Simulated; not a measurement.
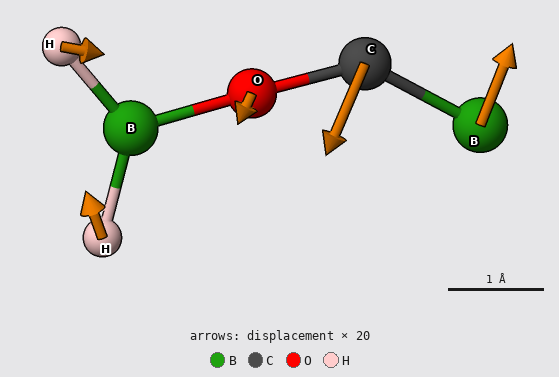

This is a relaxation of CH$_{2}$B$_{2}$O. The starting structure is drawn; orange arrows show the displacements, 20 times their true length. The two geometries are superimposed by the best rigid fit.

The picture is a ball-and-stick view, seen at a tilt.



These are results of an electronic-structure code, RKS PBE0-D4/def2-TZVP, not measurements.

Input
```yaml
crystal:
  periodic: [false, false, false]
  atoms:
    - {symbol: B, position_ang: [0.609391, -2.411007, 1.133132]}
    - {symbol: C, position_ang: [-0.104473, -1.506413, 0.208999]}
    - {symbol: O, position_ang: [-0.125846, -0.281010, -0.070031]}
    - {symbol: B, position_ang: [-0.126270, 1.044628, -0.348828]}
    - {symbol: H, position_ang: [-0.893903, 1.417555, -1.210776]}
    - {symbol: H, position_ang: [0.641102, 1.736247, 0.287504]}
basis:
  gaussian: {orbitals: def2-TZVP}
hamiltonian: {xc: pbe0, dispersion: d4}
relax: {f_tol: 0.005, max_steps: 200}
```

Command:
```bash
dft run in.yaml --threads 2 --pin off --events-out ev --progress --plain --max-ram 4352MiB
```

Q: What did the optimiser do to the structure, and how much energy did it gain?

A: The atom that moves furthest after the best rigid fit is C2 (0.054 Å). By element the largest moves are C 0.054 Å, B 0.048 Å, H 0.028 Å, O 0.019 Å. Some distances before and after: B4–H5 1.213 → 1.190 Å, C2–O3 1.257 → 1.238 Å, B1–C2 1.477 → 1.465 Å, O3–B4 1.355 → 1.346 Å. Bond angles that change, for instance: B1–C2–O3 138.1° → 143.4°. Over 7 geometry steps the energy falls by 0.75 kcal/mol. Largest force component: 0.82 eV/Å at the start, 0.0036 eV/Å at the end. The run took 18 s on 2 threads of Intel Xeon Platinum 8259CL @ 2.50GHz, with other jobs on the host.
